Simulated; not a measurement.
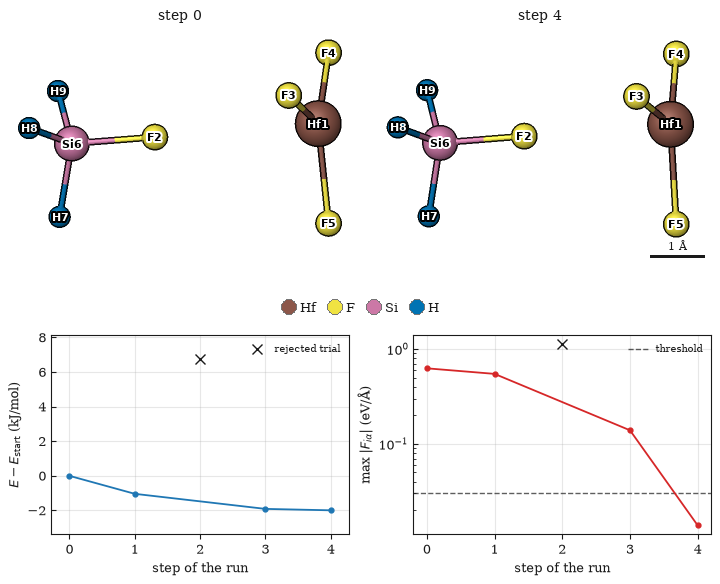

First and last geometry of a relaxation of HfSiH₃F₄ (multiplicity 2), with the history of the run. A ball-and-stick model, seen at a tilt.

The run was meant to prepare an end point of a later path (reaction) calculation, from a guessed geometry; whether the relaxed structure still is that end point isn't judged here.

Method: UHF/def2-SVP.

Input
```yaml
crystal:
  periodic: [false, false, false]
  atoms:
    - { symbol: Hf, position_ang: [0.004136, 0.0, -0.631181] }
    - { symbol: F, position_ang: [-0.01718, 1.0e-06, 2.553574] }
    - { symbol: F, position_ang: [1.927343, 9.5e-05, -0.59684] }
    - { symbol: F, position_ang: [-0.953645, 1.668976, -0.564227] }
    - { symbol: F, position_ang: [-0.953482, -1.669068, -0.564216] }
    - { symbol: Si, position_ang: [-0.00338, 0.0, 4.16535] }
    - { symbol: H, position_ang: [-0.758441, -1.180101, 4.615108] }
    - { symbol: H, position_ang: [1.400163, -0.06629, 4.602308] }
    - { symbol: H, position_ang: [-0.643614, 1.246387, 4.614423] }
magnetization:
  spin_polarized: true
  initial_magnetization: 1
basis:
  gaussian: { orbitals: def2-SVP }
hamiltonian:
  xc: hf
relax:
  f_tol: 0.03
  max_steps: 50
```

Command:
```bash
dft run input.yaml --threads 4 --pin off --max-ram 5120MiB --backend cpu --events-out ev --progress --plain --runs-dir out
```

**What do the curves and the structures tell?**

It converged. Over 3 accepted moves (4 points after the start) the energy falls by 1.99 kJ/mol. Largest force component: 0.63 eV/Å at the start, 0.014 eV/Å at the end. The line search rejected the trial step at point 2 of the run, counted from 0. The largest moves after the best rigid fit, 0.24 Å, are those of F3, F4 and F5. Largest moves by element: F 0.24 Å, H 0.18 Å, Si 0.16 Å, Hf 0.15 Å. Some distances before and after: Hf1–F2 3.185 → 2.850 Å, F2–Si6 1.612 → 1.637 Å, Hf1–F3 1.924 → 1.928 Å.

Limits of the set-up: the start holds two separate molecules, 3.2 Å apart at their closest, whose relative position is a soft coordinate and is computed without a dispersion correction; Hartree-Fock leaves out electron correlation.

Timing: the run behind this (9 atoms in its input) took 4.4 s (wall time) on 4 threads of AMD EPYC 9R45 (Zen 5), with a peak memory of 0.39 GiB. The host was shared with other jobs. The program was a development build.
